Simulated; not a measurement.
# Is the response still linear at 0.3 V/Å? graphene bilayer, AA

The dipole of a slab grows in proportion to a weak field along its normal. Does the weak-field slope carry to a strong field?

**Method.** Plane waves with PAW datasets (the program's set soft_2), PBE-D3(BJ); atoms held at their relaxed places, 18 Å of vacuum, dipole correction, cell area 5.26 Å², 24×24 k-points, smearing 0.05 eV.

| run | field (V/Å) | dipole (e·Å) |
| --- | --- | --- |
| run 1 | −0.05 | −0.00702 |
| run 2 | 0.00 | 0.00000 |
| run 3 | 0.05 | 0.00702 |
| run 4 | 0.10 | 0.01402 |
| run 5 | 0.30 | ? |

**Question.** What value belongs in the row marked “?”, and how far can the other rows tell?

A least-squares line through the 4 rows shown has slope 0.140280 and intercept −0.000002; no row lies more than 0.00001 e·Å off it. A perfect conductor with that slope would be 180.95 × 0.14028 / 5.26 = 4.83 Å thick. At 0.30 it gives 0.140280 × 0.30 + (−0.000002) = 0.04208 e·Å, beyond the rows fitted. Rounding and scatter of the rows alone allow about ±0.00003 e·Å there.

The run itself gives 0.04156 e·Å: a miss of −0.00052 e·Å. That is 1.2 % of the induced dipole, a small departure from the straight line.

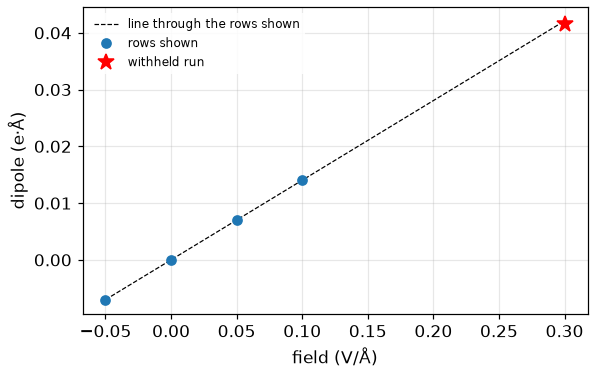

The fit and the withheld run.

**Limits.** Ions are held, so this is the electronic response. Of the series that stay linear within 1 %, this collection keeps about one in seven, and it keeps all that bend. With a small gap or none the response hangs on mesh and smearing, which were not varied here.

Measured cost of this study's runs, whether or not they are used above (C, 4 atoms):

| run | level | k-mesh | cutoff | hardware | runs | wall time |
| --- | --- | --- | --- | --- | --- | --- |
| cell relaxation | PBE-D3(BJ) | 18×18×1 | 420 eV | 2 threads of Arm Neoverse N1, overloaded host | 1 | 52 s |
| SCF, bands and DOS | PBE-D3(BJ) | 24×24×1 | 420 eV | 2 threads of Arm Neoverse N1, shared host | 2 | 43 s each |
| SCF and bands | PBE-D3(BJ) | 24×24×1 | 420 eV | 2 threads of Arm Neoverse N1, shared host | 4 | 23 to 34 s each |
| SCF | LDA | 12×12×1 | 420 eV | 2 threads of Arm Neoverse N1, shared host | 2 | 9.3 to 9.5 s each |
| SCF | PBE | 12×12×1 | 420 eV | 2 threads of Arm Neoverse N1, shared host | 2 | 9.7 to 9.8 s each |
| SCF | r2SCAN | 12×12×1 | 500 eV | 2 threads of Arm Neoverse N1, shared host | 2 | 17 to 18 s each |
| SCF | HSE06 | 12×12×1 | 420 eV | 2 threads of Arm Neoverse N1, shared host | 2 | 1.8 to 2 min each |
